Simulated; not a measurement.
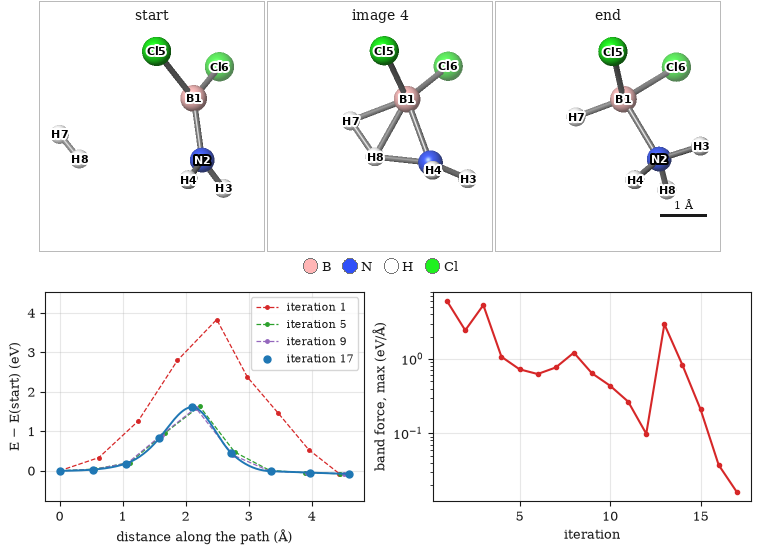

A nudged-elastic-band calculation for BNH₄Cl₂, made up at the start of BNH₂Cl₂ and H₂. Images are numbered from 0 (start) to 8 (end). The plot follows the band through its iterations. Style: ball-and-stick. Shown at a tilt.

Computed with RKS revPBE-D4/def2-SVP. Settings: 7 movable images; climbing image; force threshold 0.03 eV/Å; iteration limit 60; starting path through a guess of the saddle point.

Judge this run.

Answer. The result is final at these settings. The band converged in 17 iterations. The largest component of the band force went from 6 to 0.016 eV/Å. The climbing image converged on the top of the path. Its vibrational analysis gives one imaginary mode (1254i cm⁻¹), as a transition state must have. The first iteration put the highest image at 3.83 eV. The highest point, image 4, lies 1.61 eV above the start and 1.69 eV above the end; the end is at −0.07 eV relative to the start.

Limits of the set-up: the start holds two separate molecules, 3.1 Å apart at their closest, whose relative position is a soft coordinate.

Wall times: revPBE-D4/def2-SVP vibrational analysis, 31 s; revPBE-D4/def2-SVP path search (8 atoms), 2.1 min. They ran on 2 threads of Arm Neoverse V2. Each time covers all that its run computed. The hosts were shared, and the program was a development build.
